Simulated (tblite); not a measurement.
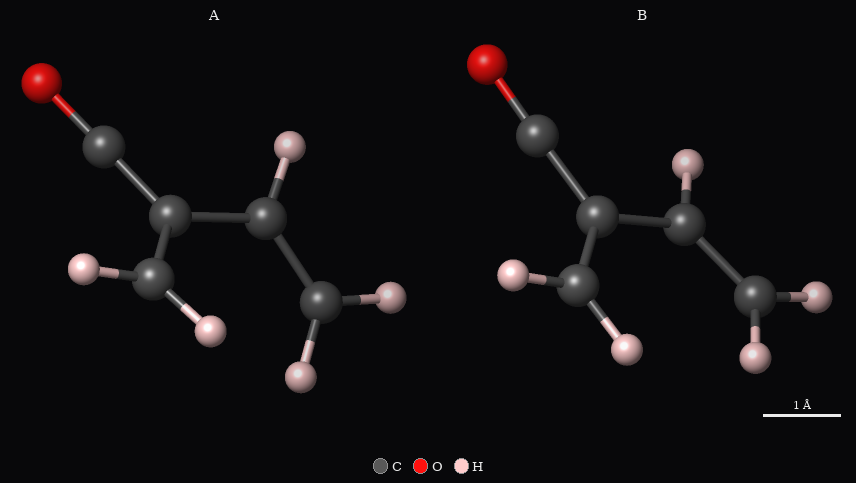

Two geometries of C$_{5}$H$_{5}$O (multiplicity 2), drawn at one scale. One is the start of a relaxation, the other its converged end. The picture is a ball-and-stick view, seen from a free direction.

Method: GFN2-xTB geometry optimisation, gas phase in tblite 0.8.0. 

Question: Which one is relaxed?

Answer: Structure B is the relaxed one. After 72 geometry steps the energy has fallen by 4.12 kcal/mol. The atom that moves furthest after the best rigid fit is an H atom (0.64 Å). By element the largest moves are H 0.64 Å, O 0.36 Å, C 0.20 Å. Some distances before and after: C–C 1.444 → 1.394 Å, C–C 1.294 → 1.340 Å, C–O 1.193 → 1.166 Å, C–C 1.335 → 1.326 Å. Bond angles that change, for instance: C–C–C 117.2° → 113.3°, C–C–C 119.2° → 122.1°. Groups turn about C–C by about 30°. Cost: 0.26 s on 1 thread of Arm Neoverse V1, with other jobs on the host.
